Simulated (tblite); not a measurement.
# Geometry relaxation of C₇H₁₄NP (part 1 of 4)

System: C₇H₁₄NP.
Method: GFN2-xTB geometry optimisation, gas phase (tblite 0.8.0).

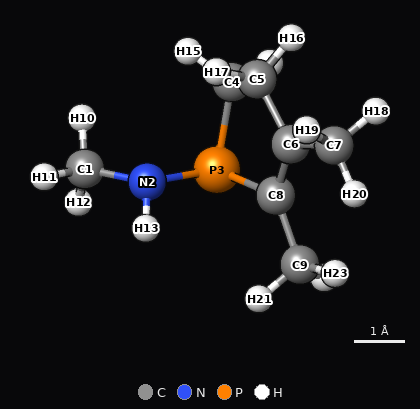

Figure 1. The structure as given in the input (ball-and-stick view, seen at a tilt; atoms are numbered from 1 in the order of the input).

The input:
```
{"job": {"kind": "relax", "xc": "GFN2-xTB", "basis": "xTB"}, "charge": 0, "multiplicity": 1}
C      3.260000     0.376800    -0.353400
N      1.817100     0.600600    -0.180400
P      0.802400    -0.162100    -1.302900
C      0.527400    -1.762500    -0.420700
C     -0.429800    -1.478200     0.752400
C     -1.280400    -0.275100     0.390500
C     -2.505900    -0.053800     1.209500
C     -0.812000     0.512500    -0.599400
C     -1.395600     1.749100    -1.183100
H      3.509800    -0.683800    -0.293600
H      3.795000     0.885700     0.447300
H      3.603000     0.783600    -1.304100
H      1.643100     1.602600    -0.139600
H      0.057400    -2.466700    -1.116300
H      1.455600    -2.222000    -0.065500
H     -1.053500    -2.357300     0.947600
H      0.132200    -1.261500     1.667800
H     -3.198400    -0.902400     1.085800
H     -2.244600     0.018500     2.279800
H     -3.038600     0.857700     0.952600
H     -0.722200     2.603800    -1.036900
H     -1.575500     1.631200    -2.257100
H     -2.351200     2.030300    -0.718200
```

The first line tells a small driver script what to run in tblite; the rest is the geometry in Å.

Run as:
```bash
OMP_NUM_THREADS=1 python <driver script> task.json out
```

The program's output:
```
step      E/eV     max force
  0    -749.93882    1.417
  1    -749.99959    0.739
  2    -750.01721    0.290
  3    -750.02529    0.193
  4    -750.03384    0.183
  5    -750.03693    0.131
  6    -750.04004    0.104
  7    -750.04172    0.109
  8    -750.04313    0.084
  9    -750.04390    0.059
 10    -750.04438    0.046
 11    -750.04468    0.040
 12    -750.04490    0.037
 13    -750.04507    0.038
 14    -750.04523    0.034
 15    -750.04540    0.036
 16    -750.04560    0.046
 17    -750.04582    0.052
 18    -750.04606    0.045
 19    -750.04627    0.035
 20    -750.04644    0.029
 21    -750.04658    0.028
 22    -750.04669    0.027
 23    -750.04679    0.026
 24    -750.04690    0.027
 25    -750.04702    0.031
 26    -750.04714    0.030
 27    -750.04726    0.023
 28    -750.04740    0.031
 29    -750.04755    0.034
 30    -750.04774    0.036
 31    -750.04795    0.042
 32    -750.04821    0.045
 33    -750.04856    0.047
 34    -750.04899    0.049
 35    -750.04940    0.042
 36    -750.04968    0.031
 37    -750.04988    0.029
 38    -750.05005    0.037
 39    -750.05021    0.034
 40    -750.05034    0.040
 41    -750.05046    0.032
 42    -750.05057    0.021
 43    -750.05065    0.023
 44    -750.05072    0.020
 45    -750.05078    0.018
 46    -750.05083    0.017
 47    -750.05089    0.018
 48    -750.05096    0.022
 49    -750.05105    0.022
 50    -750.05112    0.019
 51    -750.05117    0.013
 52    -750.05120    0.012
 53    -750.05123    0.012
 54    -750.05126    0.011
 55    -750.05130    0.015
 56    -750.05134    0.016
 57    -750.05138    0.015
 58    -750.05142    0.012
 59    -750.05145    0.012
 60    -750.05147    0.012
 61    -750.05151    0.012
 62    -750.05154    0.012
 63    -750.05156    0.013
 64    -750.05158    0.013
 65    -750.05160    0.011
 66    -750.05162    0.008
```

Trajectory as extended XYZ (Å, eV, eV/Å), 35 of the 67 frames kept, from step=0 to step=66:
```
23
Properties=species:S:1:pos:R:3:forces:R:3 step=0 energy=-749.93882
C     3.2600    0.3768   -0.3534   -0.2400   0.2790   0.0470
N     1.8171    0.6006   -0.1804    0.8420   0.1380   0.9390
P     0.8024   -0.1621   -1.3029   -1.1460   0.1510  -0.8200
C     0.5274   -1.7625   -0.4207   -0.2190  -0.2620   0.6050
C    -0.4298   -1.4782    0.7524   -0.1160   0.1000  -0.2720
C    -1.2804   -0.2751    0.3905    0.5760   0.4020  -0.5240
C    -2.5059   -0.0538    1.2095   -0.2770  -0.1680   0.4160
C    -0.8120    0.5125   -0.5994    0.3940  -1.0880   0.4630
C    -1.3956    1.7491   -1.1831   -0.3380   0.4260   0.0910
H     3.5098   -0.6838   -0.2936   -0.2440   0.0710  -0.1140
H     3.7950    0.8857    0.4473   -0.0160   0.0320   0.0800
H     3.6030    0.7836   -1.3041    0.2510  -0.1020  -0.1540
H     1.6431    1.6026   -0.1396   -0.0430  -0.0820  -0.0570
H     0.0574   -2.4667   -1.1163    0.0570   0.1390  -0.0260
H     1.4556   -2.2220   -0.0655   -0.0310   0.1340  -0.1270
H    -1.0535   -2.3573    0.9476   -0.0040   0.1190   0.0380
H     0.1322   -1.2615    1.6678   -0.0510   0.0330  -0.1080
H    -3.1984   -0.9024    1.0858    0.2340   0.2640   0.0870
H    -2.2446    0.0185    2.2798   -0.0460  -0.1420  -0.3920
H    -3.0386    0.8577    0.9526    0.0530  -0.0040  -0.1330
H    -0.7222    2.6038   -1.0369   -0.0160  -0.2090  -0.1350
H    -1.5755    1.6312   -2.2571    0.1520  -0.0180   0.1700
H    -2.3512    2.0303   -0.7182    0.2260  -0.2110  -0.0740
23
Properties=species:S:1:pos:R:3:forces:R:3 step=2 energy=-750.01721
C     3.2567    0.3843   -0.3527    0.1160   0.0750  -0.0270
N     1.8331    0.6008   -0.1575   -0.2380  -0.1400   0.0890
P     0.7747   -0.1572   -1.3204   -0.0440   0.0720   0.1110
C     0.5211   -1.7684   -0.4072   -0.0880   0.0800  -0.0770
C    -0.4332   -1.4756    0.7470   -0.0640  -0.0400   0.0990
C    -1.2727   -0.2731    0.3903    0.0960   0.1730  -0.1140
C    -2.5094   -0.0560    1.2157    0.1060   0.0930  -0.1440
C    -0.8003    0.4973   -0.5997   -0.1710  -0.0990   0.1420
C    -1.4004    1.7538   -1.1790    0.1390  -0.1980   0.0550
H     3.5016   -0.6805   -0.2972   -0.2140   0.1210  -0.0870
H     3.7951    0.8869    0.4498    0.0490   0.0430   0.0570
H     3.6107    0.7803   -1.3085    0.1620  -0.0640  -0.0610
H     1.6422    1.6010   -0.1411    0.0160  -0.0560  -0.0150
H     0.0590   -2.4628   -1.1166    0.0040   0.0370   0.0130
H     1.4554   -2.2178   -0.0690    0.0320   0.1180  -0.0540
H    -1.0542   -2.3532    0.9488   -0.0740   0.0800   0.0440
H     0.1299   -1.2603    1.6636   -0.0600   0.0380  -0.1060
H    -3.1924   -0.8963    1.0881    0.0350   0.0020   0.0300
H    -2.2451    0.0141    2.2705    0.0360  -0.0880  -0.0030
H    -3.0369    0.8569    0.9489    0.0520  -0.0290  -0.0810
H    -0.7220    2.5981   -1.0407    0.0500  -0.0740  -0.0570
H    -1.5709    1.6304   -2.2518    0.0960  -0.0240   0.1050
H    -2.3469    2.0244   -0.7190   -0.0370  -0.1220   0.0800
23
Properties=species:S:1:pos:R:3:forces:R:3 step=4 energy=-750.03384
C     3.2593    0.3912   -0.3536   -0.1060   0.0250   0.0140
N     1.8265    0.5940   -0.1466    0.0430   0.0400  -0.0810
P     0.7655   -0.1523   -1.3185    0.1520  -0.0330   0.0960
C     0.5153   -1.7651   -0.4074    0.0120   0.0660  -0.0640
C    -0.4379   -1.4755    0.7487   -0.0060   0.0110  -0.0410
C    -1.2691   -0.2694    0.3921   -0.0300  -0.0460   0.0270
C    -2.5039   -0.0525    1.2099   -0.0140  -0.0100   0.0340
C    -0.8034    0.4931   -0.5987   -0.0100   0.0100   0.0330
C    -1.3957    1.7447   -1.1733   -0.0400   0.0410   0.0110
H     3.4867   -0.6732   -0.3035   -0.0850  -0.0080  -0.0390
H     3.7980    0.8898    0.4536    0.0040   0.0100  -0.0210
H     3.6224    0.7758   -1.3131    0.0300  -0.0040   0.0270
H     1.6425    1.5964   -0.1423   -0.0390  -0.0500   0.0230
H     0.0592   -2.4600   -1.1165   -0.0390  -0.0130  -0.0220
H     1.4564   -2.2085   -0.0738   -0.0270   0.1320  -0.0520
H    -1.0602   -2.3479    0.9522   -0.1150   0.0050   0.0490
H     0.1264   -1.2572    1.6574    0.0220   0.0440   0.0400
H    -3.1879   -0.8940    1.0902    0.0380   0.0000  -0.0250
H    -2.2429    0.0076    2.2669    0.0370  -0.0200  -0.0090
H    -3.0336    0.8561    0.9425    0.0280   0.0410  -0.0680
H    -0.7185    2.5914   -1.0448    0.0550  -0.0670   0.0160
H    -1.5636    1.6280   -2.2446    0.0520  -0.0700   0.0060
H    -2.3462    2.0146   -0.7149    0.0390  -0.1030   0.0470
23
Properties=species:S:1:pos:R:3:forces:R:3 step=6 energy=-750.04004
C     3.2561    0.3957   -0.3536    0.0020  -0.0340  -0.0040
N     1.8257    0.5929   -0.1448    0.0710   0.0700  -0.0310
P     0.7683   -0.1512   -1.3135    0.0330  -0.0050  -0.0570
C     0.5121   -1.7606   -0.4106   -0.0260  -0.0270   0.0110
C    -0.4405   -1.4755    0.7482    0.0100  -0.0130   0.0090
C    -1.2691   -0.2698    0.3940   -0.0280  -0.0380  -0.0090
C    -2.5023   -0.0508    1.2088   -0.0410  -0.0120   0.0390
C    -0.8045    0.4914   -0.5964    0.0900   0.0090  -0.0040
C    -1.3947    1.7415   -1.1700    0.0010   0.0110  -0.0160
H     3.4739   -0.6700   -0.3089   -0.0200  -0.0470  -0.0020
H     3.7993    0.8916    0.4540   -0.0280  -0.0210  -0.0430
H     3.6298    0.7734   -1.3134   -0.0400   0.0300   0.0510
H     1.6398    1.5923   -0.1412   -0.0740   0.0610   0.0410
H     0.0571   -2.4588   -1.1177   -0.0240   0.0060  -0.0230
H     1.4558   -2.1960   -0.0792    0.0070   0.0700  -0.0230
H    -1.0695   -2.3442    0.9566   -0.0400   0.0250   0.0190
H     0.1256   -1.2532    1.6560    0.0120   0.0090   0.0230
H    -3.1836   -0.8931    1.0896   -0.0080  -0.0200  -0.0370
H    -2.2395    0.0034    2.2648    0.0200   0.0270   0.0190
H    -3.0299    0.8577    0.9355    0.0280   0.0200  -0.0170
H    -0.7133    2.5843   -1.0457    0.0390  -0.0200   0.0490
H    -1.5569    1.6225   -2.2407    0.0070  -0.0660  -0.0320
H    -2.3443    2.0037   -0.7096    0.0050  -0.0350   0.0370
23
Properties=species:S:1:pos:R:3:forces:R:3 step=8 energy=-750.04313
C     3.2549    0.3957   -0.3539    0.0350  -0.0260  -0.0110
N     1.8281    0.5965   -0.1465   -0.0400   0.0300  -0.0030
P     0.7723   -0.1509   -1.3136   -0.0550   0.0170  -0.0540
C     0.5090   -1.7594   -0.4122   -0.0210  -0.0230   0.0240
C    -0.4414   -1.4763    0.7489   -0.0080   0.0020   0.0260
C    -1.2702   -0.2715    0.3936    0.0210   0.0140  -0.0260
C    -2.5034   -0.0506    1.2099    0.0180  -0.0040  -0.0250
C    -0.8006    0.4908   -0.5946    0.0370  -0.0070   0.0000
C    -1.3935    1.7400   -1.1693    0.0440  -0.0450  -0.0020
H     3.4661   -0.6714   -0.3118    0.0010  -0.0390   0.0080
H     3.7986    0.8912    0.4518    0.0030  -0.0260   0.0060
H     3.6311    0.7743   -1.3108   -0.0240   0.0360  -0.0060
H     1.6339    1.5940   -0.1380   -0.0390   0.0670   0.0330
H     0.0545   -2.4580   -1.1197   -0.0060   0.0120  -0.0090
H     1.4562   -2.1855   -0.0834    0.0300   0.0030  -0.0020
H    -1.0767   -2.3408    0.9601    0.0150   0.0220   0.0070
H     0.1259   -1.2508    1.6567   -0.0060  -0.0160  -0.0090
H    -3.1823   -0.8940    1.0870   -0.0280  -0.0040  -0.0160
H    -2.2366    0.0031    2.2652   -0.0080   0.0330   0.0040
H    -3.0263    0.8597    0.9310    0.0160  -0.0090   0.0220
H    -0.7083    2.5795   -1.0430    0.0000  -0.0010   0.0320
H    -1.5531    1.6155   -2.2406   -0.0060  -0.0330   0.0000
H    -2.3429    1.9960   -0.7047    0.0200  -0.0040   0.0010
23
Properties=species:S:1:pos:R:3:forces:R:3 step=10 energy=-750.04438
C     3.2551    0.3944   -0.3545   -0.0270   0.0090  -0.0040
N     1.8274    0.6001   -0.1483   -0.0420   0.0050  -0.0180
P     0.7718   -0.1503   -1.3161   -0.0210   0.0000   0.0080
C     0.5072   -1.7599   -0.4118    0.0170   0.0120  -0.0040
C    -0.4419   -1.4763    0.7500    0.0050   0.0060  -0.0050
C    -1.2698   -0.2719    0.3925    0.0210   0.0100   0.0090
C    -2.5030   -0.0510    1.2094    0.0210  -0.0010  -0.0230
C    -0.7971    0.4904   -0.5940   -0.0190  -0.0100  -0.0010
C    -1.3912    1.7376   -1.1692    0.0190  -0.0160   0.0050
H     3.4634   -0.6743   -0.3124   -0.0070   0.0040  -0.0030
H     3.7984    0.8893    0.4513    0.0120  -0.0300   0.0210
H     3.6300    0.7768   -1.3099   -0.0060   0.0150  -0.0180
H     1.6295    1.5981   -0.1347    0.0010   0.0080   0.0160
H     0.0530   -2.4572   -1.1210    0.0020   0.0070   0.0080
H     1.4577   -2.1811   -0.0852    0.0090  -0.0140  -0.0020
H    -1.0789   -2.3386    0.9620    0.0130   0.0000   0.0070
H     0.1259   -1.2506    1.6569   -0.0030  -0.0120  -0.0010
H    -3.1832   -0.8944    1.0850   -0.0060   0.0220  -0.0020
H    -2.2360    0.0050    2.2653   -0.0160   0.0150  -0.0240
H    -3.0240    0.8602    0.9305    0.0040  -0.0080   0.0180
H    -0.7064    2.5774   -1.0400   -0.0110  -0.0040   0.0060
H    -1.5520    1.6108   -2.2406    0.0040  -0.0120   0.0200
H    -2.3408    1.9927   -0.7028    0.0330  -0.0050  -0.0150
23
Properties=species:S:1:pos:R:3:forces:R:3 step=12 energy=-750.04490
C     3.2537    0.3945   -0.3550   -0.0300   0.0150  -0.0010
N     1.8249    0.6019   -0.1498    0.0030   0.0010  -0.0080
P     0.7701   -0.1500   -1.3171    0.0150  -0.0070   0.0070
C     0.5075   -1.7596   -0.4116    0.0200   0.0100  -0.0080
C    -0.4417   -1.4760    0.7501    0.0180  -0.0050  -0.0070
C    -1.2684   -0.2717    0.3928    0.0020  -0.0080   0.0180
C    -2.5018   -0.0512    1.2079   -0.0060   0.0070   0.0040
C    -0.7964    0.4896   -0.5940   -0.0120  -0.0090  -0.0040
C    -1.3892    1.7358   -1.1689   -0.0050   0.0110   0.0010
H     3.4617   -0.6750   -0.3130   -0.0210   0.0260  -0.0160
H     3.7989    0.8865    0.4522   -0.0100  -0.0290   0.0040
H     3.6290    0.7787   -1.3104   -0.0110   0.0000   0.0070
H     1.6277    1.6003   -0.1324    0.0050  -0.0120   0.0050
H     0.0526   -2.4564   -1.1210    0.0060   0.0030   0.0100
H     1.4589   -2.1803   -0.0860   -0.0030  -0.0120  -0.0030
H    -1.0789   -2.3377    0.9631    0.0080  -0.0090   0.0010
H     0.1258   -1.2514    1.6570    0.0080  -0.0050   0.0100
H    -3.1839   -0.8932    1.0840    0.0050   0.0160  -0.0040
H    -2.2367    0.0067    2.2640   -0.0070   0.0020  -0.0090
H    -3.0229    0.8600    0.9313   -0.0030   0.0110  -0.0040
H    -0.7062    2.5764   -1.0385    0.0050   0.0000  -0.0040
H    -1.5512    1.6081   -2.2395    0.0100  -0.0050   0.0030
H    -2.3381    1.9911   -0.7030    0.0040  -0.0010  -0.0020
23
Properties=species:S:1:pos:R:3:forces:R:3 step=14 energy=-750.04523
C     3.2511    0.3955   -0.3555    0.0030   0.0010  -0.0020
N     1.8231    0.6030   -0.1510    0.0090   0.0000   0.0150
P     0.7698   -0.1500   -1.3174    0.0110   0.0020  -0.0110
C     0.5088   -1.7588   -0.4120    0.0020  -0.0080   0.0070
C    -0.4405   -1.4763    0.7501    0.0090  -0.0050   0.0120
C    -1.2672   -0.2719    0.3939   -0.0050  -0.0070  -0.0020
C    -2.5013   -0.0506    1.2071   -0.0110   0.0130   0.0100
C    -0.7968    0.4883   -0.5942    0.0100  -0.0040  -0.0020
C    -1.3880    1.7349   -1.1685   -0.0070   0.0040  -0.0010
H     3.4588   -0.6737   -0.3146   -0.0240   0.0060  -0.0240
H     3.7985    0.8826    0.4531   -0.0190  -0.0110   0.0020
H     3.6277    0.7799   -1.3104   -0.0110   0.0060   0.0100
H     1.6267    1.6011   -0.1305   -0.0060   0.0000   0.0000
H     0.0528   -2.4556   -1.1203    0.0060  -0.0010   0.0010
H     1.4596   -2.1806   -0.0869    0.0040  -0.0120  -0.0010
H    -1.0783   -2.3375    0.9639    0.0140  -0.0090  -0.0080
H     0.1263   -1.2523    1.6576    0.0140  -0.0030   0.0090
H    -3.1841   -0.8914    1.0830   -0.0020   0.0000  -0.0070
H    -2.2376    0.0078    2.2626    0.0010  -0.0020   0.0190
H    -3.0223    0.8607    0.9314   -0.0010   0.0190  -0.0160
H    -0.7056    2.5757   -1.0377    0.0130   0.0010  -0.0060
H    -1.5500    1.6060   -2.2385    0.0090   0.0020  -0.0130
H    -2.3363    1.9899   -0.7031   -0.0210   0.0070   0.0070
23
Properties=species:S:1:pos:R:3:forces:R:3 step=16 energy=-750.04560
C     3.2480    0.3967   -0.3562    0.0200  -0.0130   0.0010
N     1.8214    0.6044   -0.1514   -0.0110  -0.0020   0.0240
P     0.7705   -0.1501   -1.3183   -0.0070   0.0040   0.0010
C     0.5106   -1.7583   -0.4119   -0.0090  -0.0140   0.0140
C    -0.4383   -1.4769    0.7509   -0.0070   0.0050   0.0170
C    -1.2662   -0.2726    0.3951   -0.0020   0.0060  -0.0140
C    -2.5014   -0.0489    1.2069    0.0040   0.0070   0.0020
C    -0.7967    0.4865   -0.5945    0.0100   0.0070   0.0040
C    -1.3871    1.7343   -1.1683   -0.0010  -0.0090  -0.0020
H     3.4535   -0.6720   -0.3186   -0.0160  -0.0330  -0.0270
H     3.7965    0.8773    0.4546   -0.0090   0.0150   0.0130
H     3.6252    0.7822   -1.3096    0.0000   0.0230  -0.0030
H     1.6250    1.6021   -0.1282   -0.0140   0.0110  -0.0040
H     0.0534   -2.4548   -1.1194    0.0030  -0.0050  -0.0080
H     1.4608   -2.1819   -0.0879    0.0110  -0.0080   0.0030
H    -1.0763   -2.3382    0.9642    0.0180  -0.0090  -0.0100
H     0.1281   -1.2536    1.6591    0.0120  -0.0020   0.0010
H    -3.1845   -0.8891    1.0813   -0.0060  -0.0020  -0.0030
H    -2.2387    0.0091    2.2626   -0.0020  -0.0020   0.0220
H    -3.0215    0.8631    0.9303    0.0100   0.0070  -0.0130
H    -0.7039    2.5749   -1.0373    0.0040  -0.0090  -0.0070
H    -1.5477    1.6038   -2.2384    0.0030   0.0130  -0.0080
H    -2.3356    1.9891   -0.7028   -0.0140   0.0090  -0.0010
23
Properties=species:S:1:pos:R:3:forces:R:3 step=17 energy=-750.04582
C     3.2464    0.3972   -0.3566    0.0140  -0.0160   0.0040
N     1.8202    0.6053   -0.1510   -0.0150  -0.0010   0.0190
P     0.7709   -0.1501   -1.3188   -0.0130   0.0000   0.0180
C     0.5117   -1.7584   -0.4115   -0.0090  -0.0110   0.0100
C    -0.4370   -1.4771    0.7518   -0.0100   0.0090   0.0090
C    -1.2656   -0.2730    0.3956    0.0020   0.0110  -0.0090
C    -2.5015   -0.0477    1.2069    0.0120  -0.0010  -0.0030
C    -0.7963    0.4857   -0.5946    0.0010   0.0120   0.0080
C    -1.3867    1.7338   -1.1682    0.0010  -0.0110  -0.0030
H     3.4498   -0.6718   -0.3220   -0.0090  -0.0430  -0.0270
H     3.7950    0.8743    0.4559    0.0000   0.0210   0.0160
H     3.6235    0.7842   -1.3092    0.0040   0.0280  -0.0050
H     1.6236    1.6029   -0.1269   -0.0140   0.0100  -0.0060
H     0.0540   -2.4545   -1.1191    0.0010  -0.0060  -0.0080
H     1.4618   -2.1831   -0.0885    0.0080  -0.0030   0.0040
H    -1.0745   -2.3390    0.9641    0.0150  -0.0080  -0.0060
H     0.1296   -1.2545    1.6601    0.0070   0.0010  -0.0050
H    -3.1849   -0.8876    1.0800   -0.0040   0.0040   0.0010
H    -2.2394    0.0099    2.2631   -0.0050  -0.0010   0.0100
H    -3.0208    0.8649    0.9293    0.0180  -0.0040  -0.0070
H    -0.7028    2.5741   -1.0373   -0.0040  -0.0150  -0.0060
H    -1.5461    1.6028   -2.2386   -0.0010   0.0170  -0.0020
H    -2.3356    1.9889   -0.7026    0.0000   0.0060  -0.0110
23
Properties=species:S:1:pos:R:3:forces:R:3 step=19 energy=-750.04627
C     3.2437    0.3973   -0.3570   -0.0080  -0.0080   0.0060
N     1.8174    0.6069   -0.1492   -0.0010   0.0000   0.0000
P     0.7711   -0.1502   -1.3186   -0.0080  -0.0070   0.0330
C     0.5135   -1.7590   -0.4103    0.0000   0.0020  -0.0050
C    -0.4348   -1.4772    0.7538   -0.0020   0.0020  -0.0120
C    -1.2645   -0.2733    0.3965    0.0060   0.0040   0.0140
C    -2.5010   -0.0454    1.2070    0.0140  -0.0130  -0.0030
C    -0.7957    0.4846   -0.5945   -0.0140   0.0070   0.0100
C    -1.3861    1.7325   -1.1682    0.0010  -0.0020  -0.0060
H     3.4419   -0.6734   -0.3302    0.0040  -0.0180  -0.0210
H     3.7918    0.8693    0.4591    0.0070   0.0050   0.0010
H     3.6204    0.7898   -1.3082    0.0040   0.0210   0.0150
H     1.6202    1.6048   -0.1248   -0.0070  -0.0050  -0.0080
H     0.0551   -2.4542   -1.1187   -0.0020  -0.0040  -0.0010
H     1.4641   -2.1856   -0.0893   -0.0070   0.0100   0.0060
H    -1.0701   -2.3412    0.9636    0.0020  -0.0020   0.0070
H     0.1330   -1.2562    1.6619   -0.0050   0.0080  -0.0110
H    -3.1859   -0.8843    1.0778    0.0020   0.0120   0.0070
H    -2.2413    0.0112    2.2645   -0.0090   0.0010  -0.0160
H    -3.0182    0.8681    0.9268    0.0260  -0.0160   0.0050
H    -0.7008    2.5718   -1.0376   -0.0100  -0.0110  -0.0010
H    -1.5433    1.6019   -2.2392   -0.0110   0.0150   0.0020
H    -2.3355    1.9889   -0.7032    0.0180   0.0010  -0.0220
```

The GFN2-xTB geometry optimisation behind this (23 atoms in its input) needed 0.63 s on one thread of Arm Neoverse V1, with a peak memory of 0.18 GiB. The host was shared, so the time is rough.
